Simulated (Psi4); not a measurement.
**quartet CH3BCl at 4 levels**

Wanted: a comparison of 4 runs (U-revPBE/aug-cc-pVDZ, UBLYP/aug-cc-pVDZ, UPBE/aug-cc-pVDZ, USVWN5/aug-cc-pVDZ) of quartet CH3BCl. 

The results are computed with Psi4 1.11.

1 further run of the same task is left out (set aside as unsound or not needed).

## Step 1: The structure to begin with

CH3BCl has 6 atoms, charge 0, and is taken as a quartet. SMILES of the parent species: `C[B]Cl`. The shape is that of a PBE0-D4/def2-TZVP optimisation. That shape belongs to the parent species and isn't relaxed for this state.

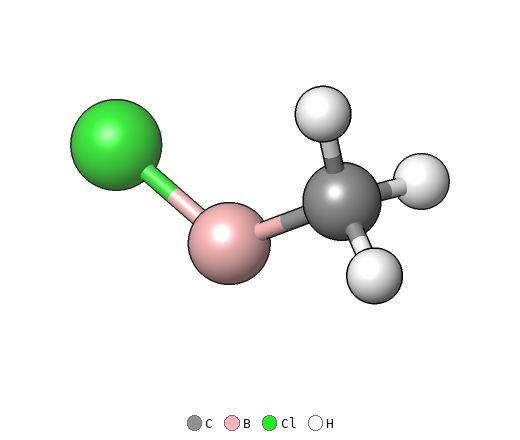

The structure, seen from a chosen angle (carbon grey, boron pink, chlorine green, hydrogen white).

## Step 2: Energy and forces at U-revPBE/aug-cc-pVDZ (run 1)

File ch3bcl.py:

```python
import psi4

psi4.set_memory('2200 MB')
psi4.set_num_threads(1)
psi4.core.set_output_file('psi4.out', False)

geom = psi4.geometry("""
0 4
C
B 1 1.543797
Cl 2 1.72746 1 126.06889
H 1 1.099341 2 106.46066 3 -89.20157
H 1 1.094721 4 107.2451 2 -121.46559
H 1 1.091132 5 109.94783 4 115.48294
symmetry c1
""")

options = {'basis': 'aug-cc-pVDZ', 'reference': 'uks', 'puream': True, 'e_convergence': 1e-09, 'd_convergence': 1e-08, 'scf_type': 'pk', 'dft_radial_points': 99, 'dft_spherical_points': 590, 'maxiter': 100}
psi4.set_options(options)

energy_value = psi4.gradient('REVPBE', molecule=geom)
print('gradient / Eh bohr^-1')
print(energy_value.np.round(6))
```

Command:

```console
python ch3bcl.py
```

psi4.out:

```text
[...]
  Running in c1 symmetry.
[...]
  Nuclear repulsion =   76.029339868728272
[...]
  Multiplicity = 4
[...]
  Nalpha       = 17
  Nbeta        = 14
[...]
    Number of basis functions: 100
[...]
   @UKS iter   1:  -523.96080123162699    4.42036e-01   1.03482e-02 ADIIS/DIIS
[...]
   @UKS iter  16:  -524.62783979317669   -5.68434e-13   4.89724e-09 DIIS
[...]
   @S^2 Observed:                3.753847468E+00
[...]
  @UKS Final Energy:  -524.62783979317669
   => Energetics <=
    Nuclear Repulsion Energy =             76.0293398687282718
    One-Electron Energy =                -870.8743210975056854
    Two-Electron Energy =                 308.9233336228829785
    DFT Exchange-Correlation Energy =     -38.7061921872822836
    Empirical Dispersion Energy =           0.0000000000000000
    VV10 Nonlocal Energy =                  0.0000000000000000
    Total Energy =                       -524.6278397931766904
[...]
 Multipole Moments:
 ------------------------------------------------------------------------------------
     Multipole            Electronic (a.u.)      Nuclear  (a.u.)        Total (a.u.)
 ------------------------------------------------------------------------------------
 L = 1.  Multiply by 2.5417464519 to convert [e a0] to [Debye]
 Dipole X            :         -0.0749838            0.1274951            0.0525113
 Dipole Y            :         -2.5147659            2.0373909           -0.4773750
 Dipole Z            :          6.0414406           -6.5415393           -0.5000987
 Magnitude           :                                                    0.6933564
[...]
  -Total Gradient:
     Atom            X                  Y                   Z
    ------   -----------------  -----------------  -----------------
       1       -0.012237620492     0.033587864886     0.046331419980
       2        0.003006000420    -0.078588245775    -0.034839793529
       3        0.000904093560     0.047069083912    -0.014282010167
       4       -0.014983040815     0.005630552895     0.002236559250
       5        0.006138237335     0.006176941603     0.011024044572
       6        0.017170654194    -0.013868559699    -0.010470516841
[...]
```

Standard output:

```text
gradient / Eh bohr^-1
[[-0.012238  0.033588  0.046331]
 [ 0.003006 -0.078588 -0.03484 ]
 [ 0.000904  0.047069 -0.014282]
 [-0.014983  0.005631  0.002237]
 [ 0.006138  0.006177  0.011024]
 [ 0.017171 -0.013869 -0.010471]]
```

It took 53 s on 1 thread of AMD EPYC 7R43 (Zen 3), shared host; peak memory 0.99 GiB.

## Step 3: Energy and forces at UBLYP/aug-cc-pVDZ (run 2)

File job.dat:

```
memory 2200 MB

molecule mol {
  0 4
  C
  B 1 r2
  Cl 2 r3 1 a3
  H 1 r4 2 a4 3 d4
  H 1 r5 4 a5 2 d5
  H 1 r6 5 a6 4 d6

  r2 = 1.543797
  r3 = 1.72746
  a3 = 126.06889
  r4 = 1.099341
  a4 = 106.46066
  d4 = -89.20157
  r5 = 1.094721
  a5 = 107.2451
  d5 = -121.46559
  r6 = 1.091132
  a6 = 109.94783
  d6 = 115.48294
  units angstrom
  symmetry c1
}

set globals {
  basis                aug-cc-pVDZ
  reference            uks
  puream               true
  e_convergence        1e-09
  d_convergence        1e-08
  scf_type             pk
  dft_radial_points    99
  dft_spherical_points 590
  maxiter              100
}

E, wfn = gradient("blyp", return_wfn=True)
oeprop(wfn, "DIPOLE", "MAYER_INDICES", "LOWDIN_CHARGES")
```

Command:

```console
psi4 -n 1 job.dat job.out
```

job.out:

```text
[...]
  Running in c1 symmetry.
[...]
  Nuclear repulsion =   76.029339868728272
[...]
  Multiplicity = 4
[...]
  Nalpha       = 17
  Nbeta        = 14
[...]
    Number of basis functions: 100
[...]
   @UKS iter   1:  -523.95424375010725    5.07765e-01   1.08570e-02 DIIS/ADIIS
[...]
   @UKS iter  15:  -524.67913612706286   -4.09273e-12   9.22412e-09 DIIS
[...]
   @S^2 Observed:                3.753201399E+00
[...]
  @UKS Final Energy:  -524.67913612706286
   => Energetics <=
    Nuclear Repulsion Energy =             76.0293398687282718
    One-Electron Energy =                -870.8236672664568232
    Two-Electron Energy =                 308.8680675654288734
    DFT Exchange-Correlation Energy =     -38.7528762947631122
    Empirical Dispersion Energy =           0.0000000000000000
    VV10 Nonlocal Energy =                  0.0000000000000000
    Total Energy =                       -524.6791361270628613
[...]
  -Total Gradient:
     Atom            X                  Y                   Z
    ------   -----------------  -----------------  -----------------
       1       -0.012244634874     0.032846830117     0.043709796588
       2        0.003011185311    -0.080114029927    -0.031147784909
       3        0.000951864514     0.049196139892    -0.016384041885
       4       -0.014715890981     0.005708417814     0.002670903729
       5        0.005900730845     0.005836590078     0.011266754123
       6        0.017093628513    -0.013463880330    -0.010115390464
[...]
 Multipole Moments:
 ------------------------------------------------------------------------------------
     Multipole            Electronic (a.u.)      Nuclear  (a.u.)        Total (a.u.)
 ------------------------------------------------------------------------------------
 L = 1.  Multiply by 2.5417464519 to convert [e a0] to [Debye]
 Dipole X            :         -0.0735444            0.1274951            0.0539507
 Dipole Y            :         -2.5210927            2.0373909           -0.4837019
 Dipole Z            :          6.0707685           -6.5415393           -0.4707708
 Magnitude           :                                                    0.6771287
[...]
```

Wall time 52 s (1 thread of AMD EPYC 7R43 (Zen 3), shared host); peak memory 0.99 GiB.

Run 3 isn't shown in full; the table further down has it.

## Step 4: Energy and forces at USVWN5/aug-cc-pVDZ (run 4)

File job.in:

```
memory 2200 MB

molecule {
  0 4
  C
  B 1 R2
  Cl 2 R3 1 A3
  H 1 R4 2 A4 3 D4
  H 1 R5 4 A5 2 D5
  H 1 R6 5 A6 4 D6

  R2 = 1.543797
  R3 = 1.72746
  A3 = 126.06889
  R4 = 1.099341
  A4 = 106.46066
  D4 = -89.20157
  R5 = 1.094721
  A5 = 107.2451
  D5 = -121.46559
  R6 = 1.091132
  A6 = 109.94783
  D6 = 115.48294
  units angstrom
  symmetry c1
}

set {
  basis                aug-cc-pVDZ
  reference            uks
  puream               true
  e_convergence        1e-09
  d_convergence        1e-08
  scf_type             pk
  dft_radial_points    99
  dft_spherical_points 590
  maxiter              100
}

result, w = gradient('scf', dft_functional={"name": "SVWN5", "x_functionals": {"LDA_X": {}}, "c_functionals": {"LDA_C_VWN": {}}}, return_wfn=True)
print_variables()
```

Command:

```console
psi4 -i job.in -o job.out -n 1
```

job.out:

```text
[...]
  Running in c1 symmetry.
[...]
  Nuclear repulsion =   76.029339868728272
[...]
  Multiplicity = 4
[...]
  Nalpha       = 17
  Nbeta        = 14
[...]
    Number of basis functions: 100
[...]
   @UKS iter   1:  -521.82799605567482    5.56166e-01   1.09753e-02 DIIS/ADIIS
[...]
   @UKS iter  14:  -522.56469856513115   -2.84217e-12   7.33630e-09 DIIS
[...]
   @S^2 Observed:                3.752692475E+00
[...]
  @UKS Final Energy:  -522.56469856513115
   => Energetics <=
    Nuclear Repulsion Energy =             76.0293398687282718
    One-Electron Energy =                -870.7332693468404159
    Two-Electron Energy =                 308.7375595417029785
    DFT Exchange-Correlation Energy =     -36.5983286287219229
    Empirical Dispersion Energy =           0.0000000000000000
    VV10 Nonlocal Energy =                  0.0000000000000000
    Total Energy =                       -522.5646985651311525
[...]
 Multipole Moments:
 ------------------------------------------------------------------------------------
     Multipole            Electronic (a.u.)      Nuclear  (a.u.)        Total (a.u.)
 ------------------------------------------------------------------------------------
 L = 1.  Multiply by 2.5417464519 to convert [e a0] to [Debye]
 Dipole X            :         -0.0717413            0.1274951            0.0557538
 Dipole Y            :         -2.5134303            2.0373909           -0.4760394
 Dipole Z            :          5.9794232           -6.5415393           -0.5621161
 Magnitude           :                                                    0.7387128
[...]
  -Total Gradient:
     Atom            X                  Y                   Z
    ------   -----------------  -----------------  -----------------
       1       -0.012265622683     0.034039006170     0.033839323879
       2        0.002272065989    -0.069193728613    -0.031186273611
       3        0.001056254331     0.036729650510    -0.005590081762
       4       -0.016237626766     0.006042038772     0.001526410001
       5        0.006782755705     0.007732468427     0.011476498983
       6        0.018388155051    -0.015337846884    -0.010064999812
[...]
```

Run time: 38 s. Hardware: 1 thread of AMD EPYC 7R43 (Zen 3), shared host; peak memory 0.73 GiB.

## Step 5: All runs side by side

```tsv
run	level	energy (Eh)	dipole moment (D)	HOMO energy (eV)	⟨S²⟩	wall time
1	U-revPBE/aug-cc-pVDZ	-524.627840	1.76	-2.56	3.754	53 s
2	UBLYP/aug-cc-pVDZ	-524.679136	1.72	-2.35	3.753	52 s
3	UPBE/aug-cc-pVDZ	-524.438708	1.78	-2.58	3.753	51 s
4	USVWN5/aug-cc-pVDZ	-522.564699	1.88	-2.58	3.753	38 s
```

## Step 6: What came out

```
                                 quantity          value
                      run 4: total energy  -522.56470 Eh
                     run 4: dipole moment         1.88 D
run 4: HOMO energy (highest over α and β)       -2.58 eV
                              run 4: ⟨S²⟩          3.753
          run 4: largest force on an atom     3.905 eV/Å
```

What this shows: The dipole moment (its size) runs from 1.72 D (UBLYP/aug-cc-pVDZ) to 1.88 D (USVWN5/aug-cc-pVDZ). Totals of different functionals can't be ranked against each other. All runs together took 3.2 min, the longest 53 s.
